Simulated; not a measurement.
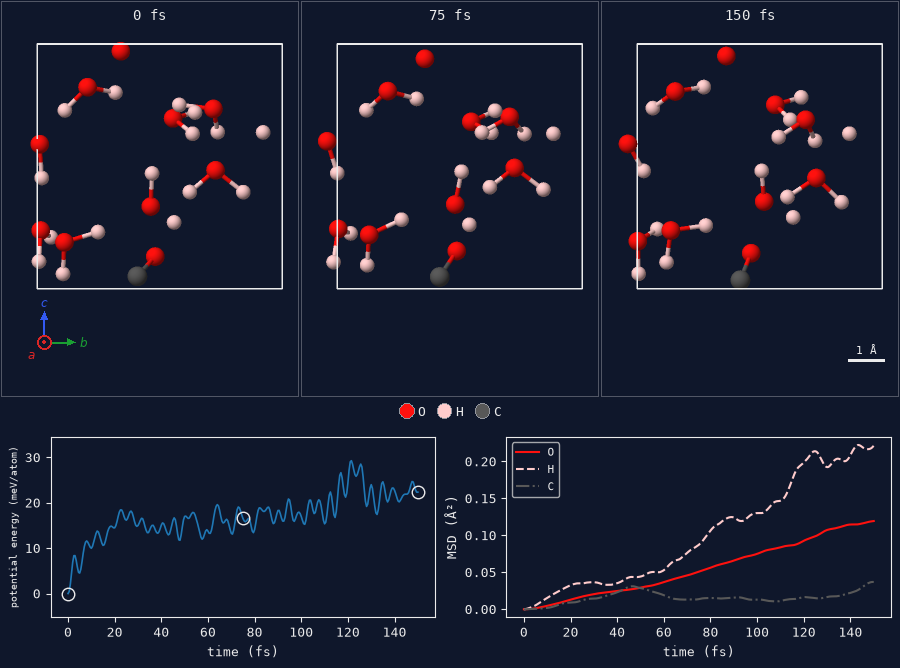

First-principles dynamics of a periodic cell with 8 H2O + 1 CO2 at 0.928 g/cm³, 150 fs long. Frames and the history of the run. A ball-and-stick model of the simulation cell, seen along the a axis.

Theory: DFT PBE-D3(BJ), scalar-relativistic, plane waves, PAW. Set-up: plane-wave cutoff 420 eV; k-point mesh 1 × 1 × 1; Fermi-Dirac smearing 0.02 eV; low-accuracy preset; Langevin thermostat (NVT); set temperature 250 K; time step 0.5 fs; friction 0.02 per fs.

> Describe the run.

The mean temperature in the second half is 228 K (standard deviation 38 K). The potential energy still changes at the end, so equilibrium isn't shown. The potential energy in the second half lies on average 20.2 meV per atom above the first frame. In the second half of the run the atoms are, in the root-mean-square, this far from where they began (common drift taken out): H 0.40 Å, O 0.30 Å, C 0.13 Å. The heavy atoms stay within a fraction of a molecule's size of their starting places; so short a run doesn't tell a liquid from a solid.

Limits of the set-up: the program's low-accuracy preset was used; the periodic images lie only 7.0 Å apart, so the values are limited by the cell's size.

Run time: the PBE-D3(BJ) dynamics run behind this (27 atoms in its input) took 2.7 min (wall time) on one thread of AMD EPYC 9R45 (Zen 5), with a peak memory of 0.45 GiB. The command was `dft run input.yaml --threads 1 --pin off --max-ram 3072MiB --backend cpu --events-out ev --progress --plain --runs-dir out`. The host was shared, and the program was a development build.
